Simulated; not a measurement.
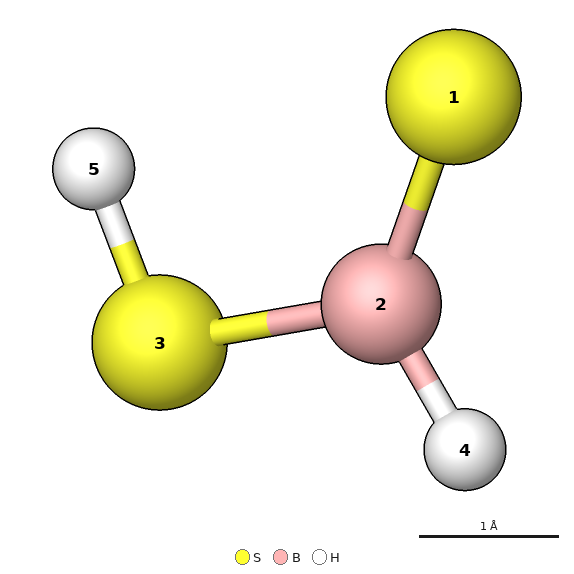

The view is orthographic, and the bar gives the scale. The species has charge −1 and is a spin singlet. Computed geometry: PBE0-D4/def2-TZVPD optimisation. No frequency run is at hand to confirm it as a minimum.

Reconstruct the coordinates (Å) as seen: x to the right, y up, z towards the viewer, origin at the mean of the atomic positions.

```xyz
5
BH2S2
S    1.03   1.27   0.90
B    0.51  -0.23   0.20
S   -1.09  -0.51  -0.72
H    1.11  -1.28   0.23
H   -1.57   0.75  -0.62
```

Time and hardware: the PBE0-D4/def2-TZVPD relaxation behind this (5 atoms in its input) needed 16 s (wall time) on 2 threads of Arm Neoverse V2. The host was shared with other jobs. The program was a development build.
